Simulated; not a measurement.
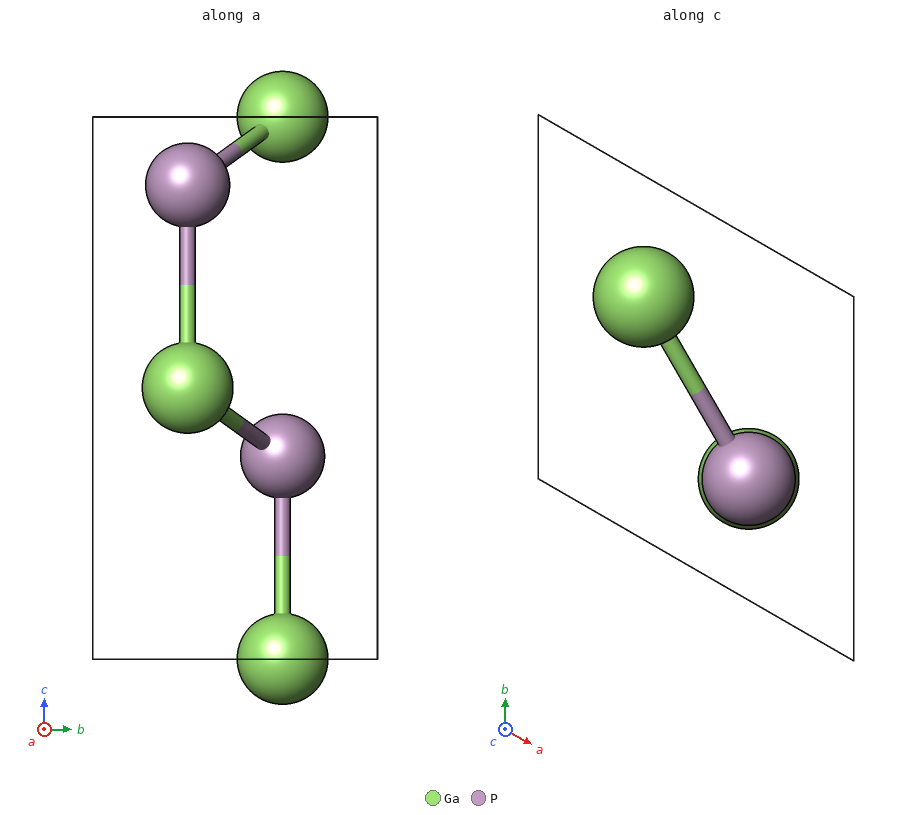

An orthographic ball-and-stick view of the structure, along the a axis and along the c axis. The frame is the simulation cell; atoms at its boundary are shown with their periodic copies.

The program read this input:
```yaml
crystal:
  lattice:
    - [3.8329358724, 0.0, 0.0]
    - [-1.9164679362, 3.3194198366, 0.0]
    - [0.0, 0.0, 6.3182039174]
  atoms:
    - { symbol: Ga, position: [0.3333333333, 0.6666666667, 0.000548446] }
    - { symbol: Ga, position: [0.6666666667, 0.3333333333, 0.500548446] }
    - { symbol: P, position: [0.3333333333, 0.6666666667, 0.374451554] }
    - { symbol: P, position: [0.6666666667, 0.3333333333, 0.874451554] }
kpoints:
  mp_grid: { grid: [6, 6, 4] }
hamiltonian:
  xc: pbesol
scf:
  occupations: { method: fixed }
phonons:
  method: dfpt
  dielectric: true
  qpoints: [[0, 0, 0]]
  rigid_motions: translations
```
Run as:
```sh
dft run input.yaml --threads 2 --pin off --max-ram 2211MiB --backend cpu --events-out ev --progress --plain --runs-dir out
```

Theory: DFT, PBEsol, plane waves, PAW. Numerical settings: a 420 eV plane-wave basis, k-grid 6×6×4, no spin polarisation.

> What is the band gap, if any?

A semiconductor at this level, with a gap of 1.29 eV, direct.

> Estimate ε∞.

ε∞ averages 10.4.

It goes back to a structure type filled with these elements by a generator (whether the compound takes this form wasn't checked). Earlier steps of the study may have refined or changed the cell and positions. A calculation with the program used it as input.

Run time: the PBEsol phonon run behind this needed 1.8 min (wall time) on 2 threads (processor not recorded). The program was a development build.
